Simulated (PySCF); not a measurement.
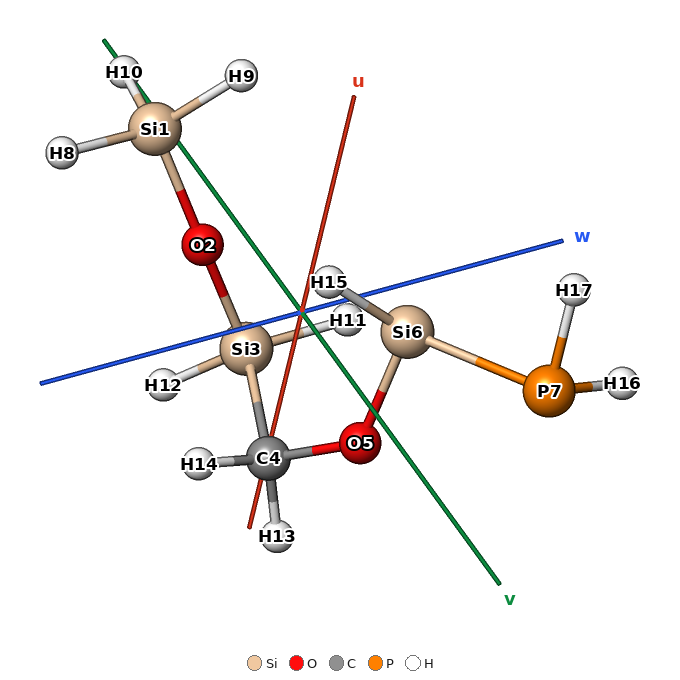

The lines u, v and w are the principal axes of the g tensor. Charge 0, doublet. Computed geometry: GFN2-xTB optimisation. No frequency run is at hand to confirm it as a minimum. Level of theory: UKS B3LYP, pcH-1 on C H O P Si, non-relativistic, mean-field spin-orbit, GIAO (PySCF 2.14.0).

Along which axis does g lie farthest from the free-electron value?

Along u: the shift is 2718 ppm.

Give the principal values and shifts.

```tsv
axis	g	shift (ppm)
u	2.00504	2718
v	2.00250	182
w	2.00134	−984
```

The geometry is semi-empirical. Around P, Si such bond lengths and angles can be off by a tenth of an ångström or more and by several degrees, and values that hang on the shape move with them.

The PySCF run behind this (17 atoms in its input) needed 2 min on one thread of Arm Neoverse V2, with a peak memory of 1.2 GiB. The host was shared with other jobs.
